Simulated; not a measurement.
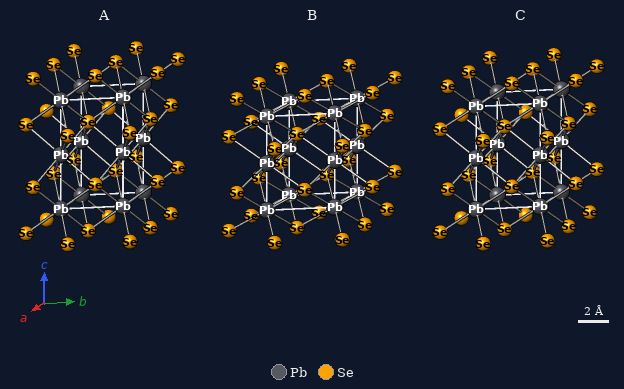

3 geometries from one relaxation of crystalline PbSe (built on the NiAs type), in shuffled order. A ball-and-stick model of the cell of the calculation, seen slightly off an axis.

Theory: DFT PBE, scalar-relativistic, plane waves, PAW. Set-up: plane-wave cutoff 420 eV; k-point mesh 8 × 8 × 6; occupations gaussian; smearing width 0.05 eV; no spin polarisation; cell and atoms relaxed; force threshold 0.01 eV/Å; at most 60 steps.

Put them in the order of the run, from the start to the converged end.

Answer. B, C, A. They are steps 0, 2, 8, at +0.521 eV per cell of the calculation, +72.4 meV per cell of the calculation relative to the last. The atoms keep their places relative to the cell (all moves are under 0.005 Å). The volume changes by −2.8 %, with a = b 4.701 → 4.307 Å (−8.4 %), c 6.552 → 7.588 Å (+15.8 %). Among the contacts that change: Pb–Se 3.170 → 3.128 Å. Bond angles that change, for instance: Pb–Se–Pb 62.2° → 74.7°, Se–Pb–Se 84.3° → 93.0°, Pb–Se–Pb 95.7° → 87.0°. The space group stays P6_3/mmc (No. 194). Over 6 accepted moves (8 points after the start) the energy falls by 0.521 eV per cell of the calculation. All forces vanish by symmetry, so only the cell relaxes. Pressure: −0.39 GPa at the start and 0.00 GPa at the end. The SCF was repeated twice at an unchanged geometry on a basis and grid sized afresh for the cell, which shifted the energy by 2.3 meV per cell of the calculation at most. The run took 39 s on 2 threads of Arm Neoverse V2, with other jobs on the host, peak memory 0.47 GiB.
